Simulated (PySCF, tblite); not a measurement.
# C₃H₆BrNO: Lewis adducts, NMR shifts

Wanted: Lewis adducts, NMR shifts for C₃H₆BrNO (`NC(=O)CCBr`).

Programs: tblite 0.8.0 and PySCF 2.14.0, with routines of our own; each step states its level. All values are computed. Atoms count from 0.

### 1 The system as given

12 atoms, charge 0, multiplicity 1; geometry from: start built from the parent or by distance geometry.

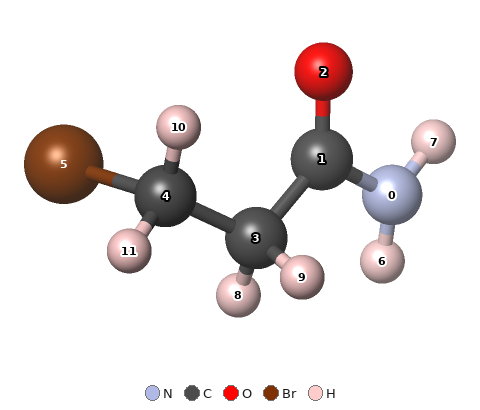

The starting geometry (nitrogen light blue, carbon dark grey, oxygen red, bromine brown, hydrogen pink).

### 2 Optimising the geometry with GFN2-xTB

The job: settings as JSON, then the geometry in Å.

```
{"job": {"kind": "relax", "xc": "GFN2-xTB", "basis": "xTB"}, "charge": 0, "multiplicity": 1}
N      2.014000    -0.506100    -0.062800
C      0.901800     0.315100     0.108800
O      1.062000     1.511300     0.240400
C     -0.402000    -0.416800     0.251800
C     -1.598600     0.470600     0.068100
Br    -1.907100     0.754900    -1.860500
H      1.905500    -1.445600    -0.396100
H      2.889700    -0.021000    -0.224500
H     -0.409800    -1.295800    -0.411100
H     -0.436900    -0.823100     1.302700
H     -1.496600     1.458100     0.505900
H     -2.519700    -0.002800     0.425400
```

The run is started by

```bash
$ OMP_NUM_THREADS=1 python redox_run.py task.json out
```

The driver reads the jobs from task.json and runs them one after another.

Standard output:

```text
step      E/eV     max force
  0    -559.28384    1.845
  1    -559.34820    0.613
  2    -559.35672    0.549
  3    -559.36166    0.316
  4    -559.36577    0.185
  5    -559.36973    0.163
  6    -559.37189    0.156
  7    -559.37450    0.140
  8    -559.37660    0.136
  9    -559.37848    0.112
 10    -559.37990    0.102
 11    -559.38124    0.100
 12    -559.38235    0.085
 13    -559.38301    0.056
 14    -559.38336    0.048
 15    -559.38365    0.057
 16    -559.38398    0.059
 17    -559.38433    0.053
 18    -559.38466    0.049
 19    -559.38498    0.059
 20    -559.38531    0.047
 21    -559.38561    0.040
 22    -559.38581    0.036
 23    -559.38594    0.028
 24    -559.38605    0.026
 25    -559.38616    0.029
 26    -559.38626    0.032
 27    -559.38634    0.026
 28    -559.38642    0.025
 29    -559.38649    0.025
 30    -559.38655    0.028
 31    -559.38662    0.028
 32    -559.38672    0.032
 33    -559.38690    0.050
 34    -559.38719    0.058
 35    -559.38757    0.050
 36    -559.38795    0.044
 37    -559.38827    0.052
 38    -559.38863    0.056
 39    -559.38916    0.066
 40    -559.38981    0.065
 41    -559.39041    0.057
 42    -559.39096    0.078
 43    -559.39167    0.088
 44    -559.39234    0.122
 45    -559.39299    0.108
 46    -559.39375    0.099
 47    -559.39476    0.106
 48    -559.39542    0.120
 49    -559.39651    0.102
 50    -559.39807    0.104
 51    -559.39871    0.089
 52    -559.39954    0.133
 53    -559.40050    0.155
 54    -559.40252    0.106
 55    -559.40373    0.131
 56    -559.40621    0.115
 57    -559.40409    0.555
 58    -559.40869    0.170
 59    -559.40945    0.253
 60    -559.41117    0.136
 61    -559.41353    0.376
 62    -559.41568    0.351
 63    -559.41933    0.211
 64    -559.42157    0.167
 65    -559.42247    0.135
 66    -559.42354    0.066
 67    -559.42349    0.339
 68    -559.42494    0.128
 69    -559.42532    0.101
 70    -559.42578    0.075
 71    -559.42612    0.084
 72    -559.42644    0.055
 73    -559.42689    0.048
 74    -559.42718    0.044
 75    -559.42743    0.062
 76    -559.42774    0.072
 77    -559.42806    0.048
 78    -559.42831    0.046
 79    -559.42845    0.032
 80    -559.42855    0.029
 81    -559.42868    0.032
 82    -559.42891    0.048
 83    -559.42924    0.065
 84    -559.42967    0.065
 85    -559.43011    0.059
 86    -559.43056    0.068
 87    -559.43100    0.067
 88    -559.43140    0.054
 89    -559.43169    0.035
 90    -559.43185    0.034
 91    -559.43198    0.037
 92    -559.43215    0.039
 93    -559.43232    0.035
 94    -559.43243    0.029
 95    -559.43247    0.013
 96    -559.43249    0.016
 97    -559.43250    0.015
 98    -559.43253    0.012
 99    -559.43259    0.015
100    -559.43262    0.013
101    -559.43264    0.010
```

Along the way: (not every step is listed)

| step | energy from step 0 (eV) | largest force (eV/Å) |
| --- | --- | --- |
| 0 | 0.0000 | 1.8451 |
| 1 | -0.0644 | 0.6126 |
| 2 | -0.0729 | 0.5491 |
| 3 | -0.0778 | 0.3158 |
| 4 | -0.0819 | 0.1851 |
| 5 | -0.0859 | 0.1625 |
| 6 | -0.0880 | 0.1562 |
| 7 | -0.0907 | 0.1401 |
| 8 | -0.0928 | 0.1362 |
| 16 | -0.1001 | 0.0589 |
| 24 | -0.1022 | 0.0263 |
| 32 | -0.1029 | 0.0322 |
| 40 | -0.1060 | 0.0648 |
| 48 | -0.1116 | 0.1201 |
| 56 | -0.1224 | 0.1150 |
| 64 | -0.1377 | 0.1671 |
| 72 | -0.1426 | 0.0551 |
| 80 | -0.1447 | 0.0294 |
| 88 | -0.1476 | 0.0537 |
| 96 | -0.1486 | 0.0163 |
| 97 | -0.1487 | 0.0147 |
| 98 | -0.1487 | 0.0120 |
| 99 | -0.1487 | 0.0153 |
| 100 | -0.1488 | 0.0126 |
| 101 | -0.1488 | 0.0099 |

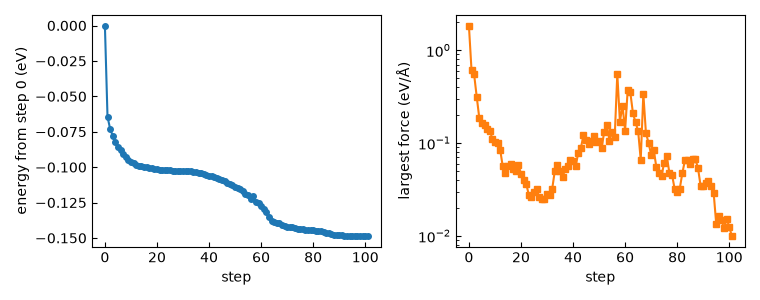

Energy and force, step by step.

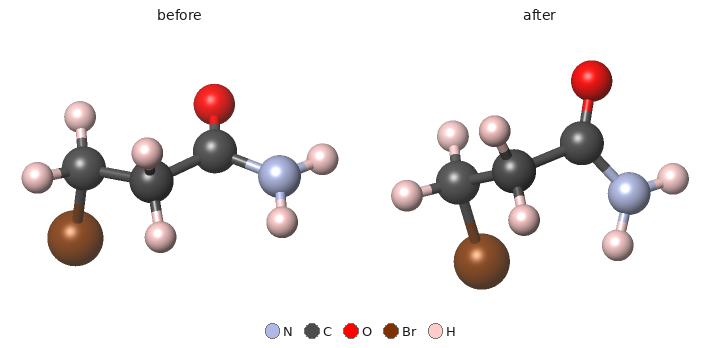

Before and after, at one scale.

Distances of close pairs at the start and the end, largest changes first:

| bond | before (Å) | after (Å) | change (Å) |
| --- | --- | --- | --- |
| N0–C1 | 1.393 | 1.349 | -0.044 |
| C3–H9 | 1.127 | 1.092 | -0.035 |
| C1–C3 | 1.502 | 1.528 | +0.026 |
| C4–Br5 | 1.974 | 1.954 | -0.020 |
| C3–C4 | 1.501 | 1.520 | +0.019 |
| C3–H8 | 1.101 | 1.091 | -0.010 |
| N0–H7 | 1.014 | 1.007 | -0.007 |
| C4–H11 | 1.096 | 1.089 | -0.006 |

The final coordinates are the input of the step that follows.

### 3 Harmonic vibrations with GFN2-xTB

The job: settings as JSON, then the geometry in Å.

```
{"job": {"kind": "ir", "xc": "GFN2-xTB", "basis": "xTB"}, "charge": 0, "multiplicity": 1}
N      1.713074    -0.266863    -0.517079
C      0.966078     0.209316     0.500660
O      1.343822     1.082702     1.246137
C     -0.409954    -0.442210     0.634476
C     -1.449783     0.370469    -0.119921
Br    -1.192473     0.243064    -2.052826
H      1.344357    -0.900503    -1.204781
H      2.597323     0.175552    -0.708701
H     -0.390644    -1.472487     0.275689
H     -0.680434    -0.434719     1.692406
H     -1.379922     1.427687     0.132934
H     -2.459047     0.006623     0.068953
```

Standard output:

```text
mode    cm-1     km/mol
  1      43.5     15.46
  2      97.1      8.00
  3     180.8      8.07
  4     280.9     10.55
  5     388.5    244.35
  6     425.2      4.36
  7     513.3     10.63
  8     553.5     34.44
  9     560.7     58.83
 10     687.2     17.65
 11     789.7      4.37
 12     917.9      2.21
 13     955.9      2.94
 14    1043.5     26.57
 15    1059.6      2.77
 16    1112.7      2.82
 17    1164.6     17.98
 18    1255.9     52.96
 19    1280.0     33.03
 20    1315.1     85.37
 21    1429.1      5.82
 22    1449.2     27.65
 23    1461.9     83.31
 24    1772.4    489.27
 25    2988.6     11.81
 26    2992.1      3.31
 27    2996.9      9.68
 28    3006.0     10.94
 29    3464.9     14.96
 30    3531.6      8.12
ZPE 237.568  H(298)-E 258.692  G(298)-E 152.931 kJ/mol  S 354.73 J/(mol K)
```

Which atoms move in the most intense modes:

| cm⁻¹ | km/mol | atoms |
| --- | --- | --- |
| 388 | 244.3 | H6 74 %, N0 13 % |
| 554 | 34.4 | C4 53 %, H7 16 % |
| 561 | 58.8 | H7 62 %, H6 11 %, C4 11 % |
| 1256 | 53.0 | H10 42 %, H11 28 %, C4 15 % |
| 1280 | 33.0 | H9 26 %, C1 22 %, H8 15 %, C3 13 % |
| 1315 | 85.4 | C1 33 %, C3 18 %, H8 17 %, H7 10 % |
| 1462 | 83.3 | H6 34 %, H7 27 %, N0 17 % |
| 1772 | 489.3 | C1 64 %, O2 32 % |

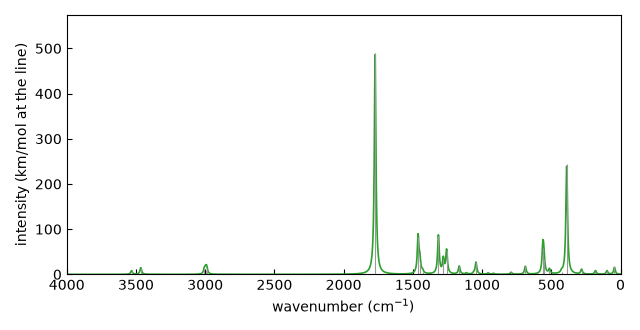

The infrared spectrum from these modes, unscaled. Lines are broadened to a width of 14 cm⁻¹ (Lorentzian).

### 4 Optimising the geometry at PBE0-D3(BJ)/ma-def2-SVP

Settings changed since step 3:

```diff
@@ -1,2 +1,2 @@
-{"job": {"kind": "ir", "xc": "GFN2-xTB", "basis": "xTB"}, "charge": 0, "multiplicity": 1}
+{"job": {"xc": "PBE0", "basis": "ma-def2-SVP", "d3": "d3bj", "grid": 1, "kind": "geom"}, "charge": 0, "multiplicity": 1}
 N      1.713074    -0.266863    -0.517079
```

Standard output:

```text
step   0  E = -2821.03667800  max force = 0.012004
step   1  E = -2821.03799106  max force = 0.003118
step   2  E = -2821.03813499  max force = 0.001315
step   3  E = -2821.03828001  max force = 0.001296
step   4  E = -2821.03855275  max force = 0.003478
step   5  E = -2821.03868235  max force = 0.002548
step   6  E = -2821.03888199  max force = 0.000996
step   7  E = -2821.03874823  max force = 0.001129
step   8  E = -2821.03887236  max force = 0.000517
step   9  E = -2821.03889893  max force = 0.000189
step  10  E = -2821.03889545  max force = 0.000085
step  11  E = -2821.03889757  max force = 0.000070
optimisation converged
```

It took 2.1 min on 1 thread of Arm Neoverse V2, shared host; peak memory 0.6 GiB.

Step by step: (the energy doesn't fall at every step)

| step | energy from step 0 (eV) | largest force component (eV/Å) |
| --- | --- | --- |
| 0 | 0.0000 | 0.6173 |
| 1 | -0.0357 | 0.1603 |
| 2 | -0.0396 | 0.0676 |
| 3 | -0.0436 | 0.0666 |
| 4 | -0.0510 | 0.1788 |
| 5 | -0.0545 | 0.1310 |
| 6 | -0.0600 | 0.0512 |
| 7 | -0.0563 | 0.0581 |
| 8 | -0.0597 | 0.0266 |
| 9 | -0.0604 | 0.0097 |
| 10 | -0.0603 | 0.0044 |
| 11 | -0.0604 | 0.0036 |

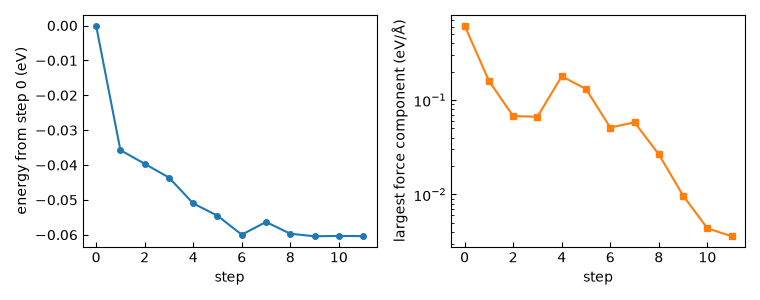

Energy and largest force along the relaxation.

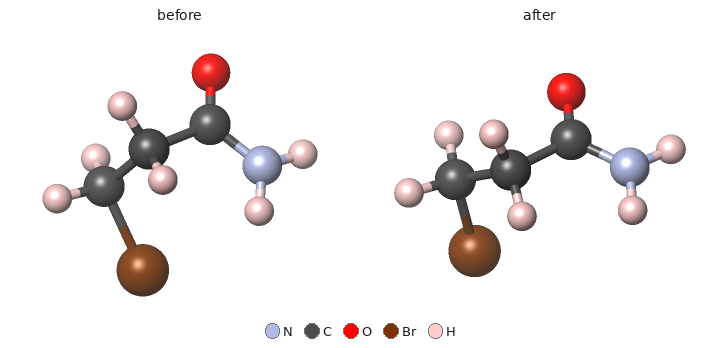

Before and after, at one scale.

Distances of close pairs at the start and the end, largest changes first:

| bond | before (Å) | after (Å) | change (Å) |
| --- | --- | --- | --- |
| C3–H9 | 1.092 | 1.105 | +0.013 |
| C3–C4 | 1.520 | 1.510 | -0.010 |
| C3–H8 | 1.091 | 1.100 | +0.009 |
| C4–H10 | 1.089 | 1.097 | +0.008 |
| C1–C3 | 1.528 | 1.521 | -0.007 |
| N0–C1 | 1.349 | 1.356 | +0.007 |
| C4–H11 | 1.089 | 1.096 | +0.007 |
| C1–O2 | 1.209 | 1.215 | +0.006 |

The end geometry stands in the next job.

| at the end point | value |
| --- | --- |
| point group (found at 0.08 Å tolerance) | C1 |
| rotational constants (GHz, main isotopes) | 4.593, 1.133, 1.079 |
| dipole moment (D) | 3.76 |

### 5 Harmonic vibrations (C3H6BrNO): PBE0-D3(BJ)/ma-def2-SVP

The job: settings as JSON, then the geometry in Å.

```
{"job": {"xc": "PBE0", "basis": "ma-def2-SVP", "d3": "d3bj", "grid": 2, "kind": "hessian"}, "charge": 0, "multiplicity": 1}
N      1.880537    -0.543954    -0.401421
C      0.944050     0.123455     0.317791
O      1.195118     1.117322     0.969442
C     -0.453158    -0.478079     0.308595
C     -1.514724     0.576208     0.103448
Br    -1.511448     1.248784    -1.726358
H      1.634946    -1.289091    -1.036252
H      2.814762    -0.156457    -0.444028
H     -0.557031    -1.292158    -0.424523
H     -0.601015    -0.919560     1.310224
H     -1.328522     1.444498     0.747967
H     -2.523524     0.184832     0.278615
```

Standard output:

```text
coarse grid: 48008 points
cycle   1  E = -2820.9058963620  dE = -2.959e-01  |g| = 7.895e-01  |ddm| = 4.122e+00
cycle   2  E = -2820.4039747004  dE =  5.019e-01  |g| = 1.746e+00  |ddm| = 5.967e+00
cycle   3  E = -2821.0330971749  dE = -6.291e-01  |g| = 1.599e-01  |ddm| = 5.107e+00
cycle   4  E = -2821.0374893601  dE = -4.392e-03  |g| = 8.106e-02  |ddm| = 2.436e-01
cycle   5  E = -2821.0388426834  dE = -1.353e-03  |g| = 1.521e-02  |ddm| = 9.364e-02
cycle   6  E = -2821.0388908230  dE = -4.814e-05  |g| = 5.214e-03  |ddm| = 2.349e-02
cycle   7  E = -2821.0388972923  dE = -6.469e-06  |g| = 9.929e-04  |ddm| = 1.078e-02
final grid: 101136 points
cycle   8  E = -2821.0389252604  dE =  3.775e-07  |g| = 1.756e-03  |ddm| = 8.187e-03
cycle   9  E = -2821.0389234545  dE =  1.806e-06  |g| = 3.472e-03  |ddm| = 7.344e-03
cycle  10  E = -2821.0389259303  dE = -2.476e-06  |g| = 2.638e-04  |ddm| = 4.737e-03
cycle  11  E = -2821.0389259474  dE = -1.714e-08  |g| = 3.268e-05  |ddm| = 4.809e-04
cycle  12  E = -2821.0389259477  dE = -2.460e-10  |g| = 9.006e-06  |ddm| = 8.082e-05
cycle  13  E = -2821.0389259477  dE = -1.864e-11  |g| = 3.630e-06  |ddm| = 1.984e-05
converged SCF energy = -2821.0389259477

mode    cm-1
  1      38.4
  2      76.0
  3     224.1
  4     318.0
  5     340.4
  6     440.2
  7     532.2
  8     583.2
  9     604.1
 10     706.3
 11     793.7
 12     929.8
 13     947.4
 14    1063.4
 15    1088.4
 16    1159.9
 17    1213.1
 18    1283.5
 19    1315.1
 20    1419.2
 21    1439.9
 22    1447.7
 23    1605.6
 24    1834.0
 25    3064.8
 26    3127.3
 27    3135.8
 28    3211.7
 29    3630.4
 30    3773.8
ZPE 247.312  H(298)-E 268.141  G(298)-E 162.751 kJ/mol  S 353.48 J/(mol K)
```

Wall time 8.5 min (1 thread of Arm Neoverse V2, shared host); peak memory 2.2 GiB.

Zero-point energy 247.31 kJ/mol (xTB gave 237.57).

(Continued in part 2 of 2.)
